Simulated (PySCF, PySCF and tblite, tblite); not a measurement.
# C5H8O2: a path driven as rotation about a bond, and NMR exchange, part 2 of 2

PySCF and tblite. Atoms count from 0.

## 7. Shieldings, saddle of leg 1: PBE0/pcSseg-1 in methanol

What the job is given:

```
{"job": {"kind": "nmr", "xc": "PBE0", "basis": "pcSseg-1", "solvent": "methanol", "pop": false}, "charge": 0, "multiplicity": 1}
C      2.178452     0.663227     0.313424
C      0.863565     0.789617     1.047612
O      0.644797     1.660088     1.852942
C     -0.128330    -0.267811     0.688841
C     -0.954179    -0.198170    -0.352421
C     -1.934258    -1.264305    -0.726841
O     -0.999287     0.860672    -1.208250
H      2.659252    -0.265168     0.616545
H      2.004603     0.608038    -0.759546
H      2.830005     1.501321     0.547641
H     -0.163466    -1.113134     1.356090
H     -2.946926    -0.874752    -0.640240
H     -1.777664    -1.549958    -1.765156
H     -1.825712    -2.133845    -0.087773
H     -0.450850     1.584182    -0.882867
```

Output:

```text
coarse grid: 12568 points
cycle   1  E = -345.1280235437  dE =  1.018e+00  |g| = 9.196e-01  |ddm| = 3.420e+00
cycle   2  E = -344.8418872544  dE =  2.861e-01  |g| = 1.555e+00  |ddm| = 1.963e+00
cycle   3  E = -345.2783793692  dE = -4.365e-01  |g| = 2.156e-01  |ddm| = 1.446e+00
cycle   4  E = -345.2880616239  dE = -9.682e-03  |g| = 5.729e-02  |ddm| = 1.870e-01
cycle   5  E = -345.2886134728  dE = -5.518e-04  |g| = 2.145e-02  |ddm| = 4.710e-02
cycle   6  E = -345.2887144004  dE = -1.009e-04  |g| = 3.887e-03  |ddm| = 1.697e-02
cycle   7  E = -345.2887174077  dE = -3.007e-06  |g| = 1.186e-03  |ddm| = 3.045e-03
final grid: 121432 points
cycle   8  E = -345.3511317956  dE = -1.864e-05  |g| = 1.393e-02  |ddm| = 3.021e-02
cycle   9  E = -345.3510583034  dE =  7.349e-05  |g| = 2.441e-02  |ddm| = 2.681e-02
cycle  10  E = -345.3511683864  dE = -1.101e-04  |g| = 2.387e-03  |ddm| = 1.803e-02
cycle  11  E = -345.3511695445  dE = -1.158e-06  |g| = 3.122e-04  |ddm| = 1.627e-03
cycle  12  E = -345.3511695600  dE = -1.551e-08  |g| = 1.323e-04  |ddm| = 2.861e-04
cycle  13  E = -345.3511695637  dE = -3.693e-09  |g| = 1.847e-05  |ddm| = 9.813e-05
cycle  14  E = -345.3511695638  dE = -6.946e-11  |g| = 5.824e-06  |ddm| = 1.984e-05
converged SCF energy = -345.3511695638

GIAO shielding tensors (ppm)
atom      isotropic    diamagn.    paramagn.     s11        s22        s33       span
  0 C      149.200     252.962    -103.762    124.299    131.581    191.718     67.419
  1 C      -31.696     249.228    -280.924   -113.818    -81.229     99.959    213.778
  2 O     -345.650     400.748    -746.398   -956.871   -410.345    330.266   1287.137
  3 C       78.864     264.078    -185.213     -2.763    113.632    125.725    128.489
  4 C       25.925     253.333    -227.408    -76.670     41.871    112.574    189.245
  5 C      165.100     247.446     -82.346    148.258    156.818    190.224     41.966
  6 O      206.687     394.316    -187.629    135.005    219.438    265.618    130.613
  7 H       28.940      29.449      -0.509     26.011     28.466     32.343      6.331
  8 H       28.913      31.338      -2.425     26.121     29.909     30.710      4.589
  9 H       29.665      29.015       0.650     26.569     27.454     34.972      8.403
 10 H       26.512      34.364      -7.852     25.124     25.977     28.435      3.311
 11 H       29.570      27.499       2.071     25.852     27.346     35.512      9.659
 12 H       29.643      28.298       1.345     26.061     27.676     35.191      9.130
 13 H       29.902      29.287       0.616     26.068     28.788     34.851      8.784
 14 H       26.659      34.502      -7.843     19.392     25.711     34.874     15.481
```

It took 16 s on 1 thread of Arm Neoverse V1, shared host; peak memory 0.84 GiB.

In short: HOMO -6.80 eV, LUMO -0.71 eV; dipole 3.24 D.

## 8. Shieldings, end: PBE0/pcSseg-1 in methanol

What the job is given:

```
{"job": {"kind": "nmr", "xc": "PBE0", "basis": "pcSseg-1", "solvent": "methanol", "pop": false}, "charge": 0, "multiplicity": 1}
C      1.934111     1.038747     0.259104
C      1.079261     0.218387     1.214125
O      1.442637     0.058377     2.363076
C     -0.165710    -0.380989     0.748947
C     -0.801768    -0.308154    -0.436426
C     -2.093456    -1.020947    -0.687198
O     -0.407669     0.384639    -1.518223
H      2.841991     1.329579     0.784219
H      2.217851     0.452451    -0.614476
H      1.413684     1.948939    -0.040012
H     -0.640702    -0.975417     1.516186
H     -2.883478    -0.289586    -0.851457
H     -2.006560    -1.616231    -1.594206
H     -2.361571    -1.659684     0.146569
H      0.417196     0.857446    -1.350808
```

Output:

```text
coarse grid: 12568 points
cycle   1  E = -345.1389250936  dE =  1.042e+00  |g| = 9.305e-01  |ddm| = 3.461e+00
cycle   2  E = -344.8125379717  dE =  3.264e-01  |g| = 1.605e+00  |ddm| = 2.586e+00
cycle   3  E = -345.2937585155  dE = -4.812e-01  |g| = 2.180e-01  |ddm| = 2.010e+00
cycle   4  E = -345.3033791692  dE = -9.621e-03  |g| = 6.098e-02  |ddm| = 2.140e-01
cycle   5  E = -345.3039374117  dE = -5.582e-04  |g| = 2.333e-02  |ddm| = 5.582e-02
cycle   6  E = -345.3040435326  dE = -1.061e-04  |g| = 4.797e-03  |ddm| = 1.901e-02
cycle   7  E = -345.3040474790  dE = -3.946e-06  |g| = 1.635e-03  |ddm| = 4.140e-03
final grid: 121432 points
cycle   8  E = -345.3648237324  dE = -2.569e-05  |g| = 1.371e-02  |ddm| = 3.946e-02
cycle   9  E = -345.3647493067  dE =  7.443e-05  |g| = 2.429e-02  |ddm| = 3.005e-02
cycle  10  E = -345.3648594687  dE = -1.102e-04  |g| = 1.991e-03  |ddm| = 2.056e-02
cycle  11  E = -345.3648602382  dE = -7.694e-07  |g| = 3.550e-04  |ddm| = 1.652e-03
cycle  12  E = -345.3648602549  dE = -1.676e-08  |g| = 1.700e-04  |ddm| = 3.472e-04
cycle  13  E = -345.3648602604  dE = -5.504e-09  |g| = 2.708e-05  |ddm| = 1.474e-04
cycle  14  E = -345.3648602606  dE = -1.522e-10  |g| = 1.055e-05  |ddm| = 3.414e-05
converged SCF energy = -345.3648602606

GIAO shielding tensors (ppm)
atom      isotropic    diamagn.    paramagn.     s11        s22        s33       span
  0 C      154.930     254.839     -99.910    133.632    140.761    190.396     56.763
  1 C      -12.523     247.791    -260.314    -85.904    -57.287    105.623    191.527
  2 O     -253.803     400.763    -654.565   -749.954   -304.193    292.739   1042.694
  3 C       77.315     259.944    -182.630      3.939    107.447    120.558    116.619
  4 C        8.968     252.717    -243.749    -95.180     11.338    110.745    205.926
  5 C      161.645     248.368     -86.723    141.272    153.904    189.759     48.487
  6 O      166.654     394.644    -227.990     66.826    147.510    285.626    218.799
  7 H       29.387      28.581       0.806     26.007     27.737     34.418      8.411
  8 H       29.101      31.336      -2.235     25.561     29.642     32.100      6.538
  9 H       29.104      31.015      -1.911     25.622     29.347     32.342      6.721
 10 H       26.411      34.705      -8.293     23.364     25.340     30.531      7.167
 11 H       29.249      27.849       1.400     25.839     27.177     34.731      8.892
 12 H       29.429      27.997       1.431     25.744     27.727     34.815      9.070
 13 H       29.753      29.201       0.552     25.449     28.946     34.863      9.413
 14 H       24.380      35.291     -10.911     15.974     23.026     34.140     18.166
```

It took 16 s on 1 thread of Arm Neoverse V1, shared host; peak memory 0.84 GiB.

Key values: HOMO -7.13 eV, LUMO -1.09 eV; dipole 4.54 D.

## 9. Kinetics and line shapes

What the job is given:

```
{"job": {"smiles": "CC(=O)C=C(C)O", "charge": 0, "mult": 1, "motion": "rotation", "what": "diene or enone", "atoms": [1, 3], "drives": [{"terms": [["t", [0, 1, 3, 4], 0.25], ["t", [0, 1, 3, 10], 0.25], ["t", [2, 1, 3, 4], 0.25], ["t", [2, 1, 3, 10], 0.25]], "by": 180, "n": 12}], "study": "path", "level": {"kind": "nmr", "xc": "PBE0", "basis": "pcSseg-1", "solvent": "methanol"}, "fields": [100, 270, 800], "first": 4, "seed": 384, "kind": "path"}, "charge": 0, "multiplicity": 1}
C      2.390685     0.524047     0.757971
C      0.988007     0.838325     0.307023
O      0.605553     2.002992     0.171766
C      0.132861    -0.290376     0.047203
C     -1.151969    -0.116691    -0.365984
C     -2.078938    -1.252809    -0.653859
O     -1.678839     1.082298    -0.548432
H      2.358825    -0.055592     1.678346
H      2.894805    -0.071518    -0.000557
H      2.943100     1.444620     0.925561
H      0.527496    -1.281894     0.184894
H     -2.985034    -1.138746    -0.061798
H     -2.369359    -1.223743    -1.702868
H     -1.612392    -2.206714    -0.432079
H     -0.969216     1.753791    -0.329097
```

Output:

```text
stationary points (kcal/mol above the start)
  n  kind          group   xTB      DFT    lowest mode
  0  minimum      Cs       0.00     0.00      48.7
  1  saddle       C1      14.84    18.85     -95.8
  2  minimum      C1      10.70    10.22      36.4

GFN2-xTB energies: T/K, barrier G, reaction G (kcal/mol), k forward, k back (1/s)
 150.00    14.49    10.99   4.76e-09   2.42e+07
 200.00    14.52    10.99    0.00113    5.8e+08
 250.00    14.55    10.99       1.99   4.07e+09
 298.15    14.57    10.99        259   1.47e+10
 350.00    14.59    10.98   1.12e+04   4.02e+10
 400.00    14.62    10.96   1.72e+05    8.4e+10
 500.00    14.66    10.92   8.13e+06   2.41e+11

PBE0/pcSseg-1 + D3(BJ), IEF-PCM methanol energies: T/K, barrier G, reaction G (kcal/mol), k forward, k back (1/s)
 150.00    18.50    10.51   6.95e-15       7.07
 200.00    18.53    10.51   4.73e-08   7.29e+03
 250.00    18.55    10.51   0.000628   4.89e+05
 298.15    18.58    10.51        0.3   7.59e+06
 350.00    18.60    10.50       35.4   6.37e+07
 400.00    18.62    10.48   1.12e+03   2.98e+08
 500.00    18.67    10.44   1.44e+05   2.64e+09
```

Barriers by level (kcal/mol; entropies in cal/(mol K)). Zero-point and thermal terms come from xTB in every row. ΔG‡ leaves symmetry out; the rate counts equivalent paths (a factor of 2); effective ΔG‡, where given, is the barrier that would give that rate by Eyring's equation alone:

```csv
level,ΔE‡,with zero-point,ΔH‡,ΔS‡,ΔG‡ (298 K),ΔE of reaction,k at 298 K (1/s),effective ΔG‡
GFN2-xTB,14.84,14.43,14.29,-0.9,14.57,10.70,2.6e+02,14.16
"PBE0/pcSseg-1 + D3(BJ), IEF-PCM methanol",18.85,18.44,18.30,-0.9,18.58,10.22,0.3,18.17
```

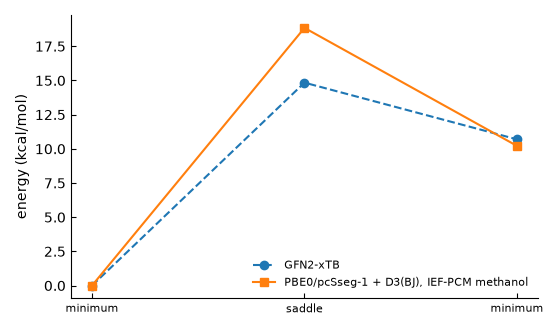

The xTB stationary points, at both levels.

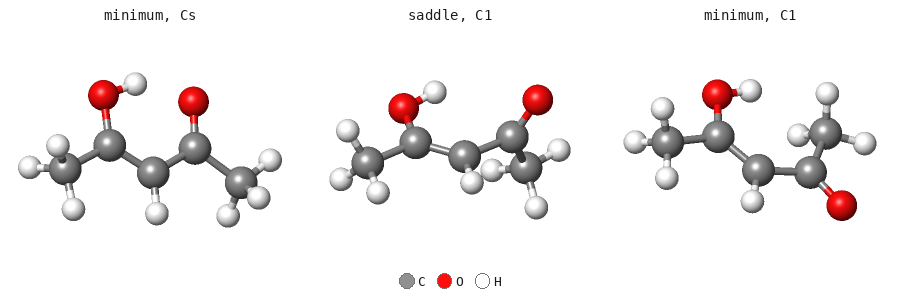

The stationary points in order.

Sites that the driver pairs across this motion, and where their lines would merge (no couplings; faster rotations or exchange between molecules can average them sooner):

```csv
nucleus,sites: shielding (ppm),proton frequency (MHz),spread (Hz),coalescence (K),lines at 298 K
17O,O2: -133.7; O2 (end): -253.8,800,13033,not given,–
1H,H14: 17.48; H14 (end): 24.38,800,5523,not given,–
13C,C4: -0.9; C4 (end): 9.0,800,1977,not given,–
13C,C1: -22.0; C1 (end): -12.5,800,1906,not given,–
17O,O6: 154.9; O6 (end): 166.7,800,1279,not given,–
13C,C3: 83.1; C3 (end): 77.3,800,1165,not given,–
1H,H10: 25.89; H10 (end): 26.41,800,413,not given,–
13C,C5: 162.8; C5 (end): 161.6,800,227,not given,–
```

A dash: the driver gave no coalescence for this row (it judged the minor form too scarce).

Rows that set an atom against itself at the end compare its shielding in the two forms.

Lines of quadrupolar nuclei are broad, so their coalescence could hardly be seen.

## 10. Results

This closing draws on all 2 parts.

```
                                          quantity                               value
barrier (PBE0/pcSseg-1 + D3(BJ), IEF-PCM methanol)  ΔE‡ 18.9, ΔG‡(298 K) 18.6 kcal/mol
                                barrier (GFN2-xTB)                   ΔE‡ 14.8 kcal/mol
                                     rate at 298 K                             0.3 s⁻¹
                                   end of the path        10.2 kcal/mol from the start
```

What this shows: The barrier is 18.9 kcal/mol at the DFT level (xTB: 14.8); with thermal terms and the count of paths the DFT value gives a rate of 0.3 s⁻¹ at 298 K. An error of 1.4 kcal/mol changes that rate tenfold.
